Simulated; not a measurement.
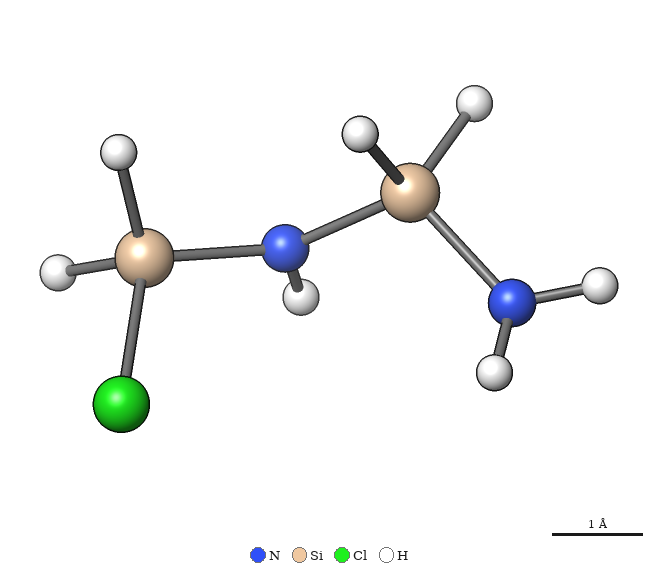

Source: calculation with the program.

The picture shows a molecular structure as a ball-and-stick model.

Which formula does it have?

ClH7N2Si2, 12 atoms: 1 chlorine, 7 hydrogen, 2 nitrogen and 2 silicon.

Give the symmetry (Schoenflies symbol).

C1.

Cost: the PBE0-D4/def2-TZVP relaxation behind this (12 atoms in its input) took 3 min on 4 threads of Arm Neoverse V1. The host was shared with other jobs. The program was a development build.
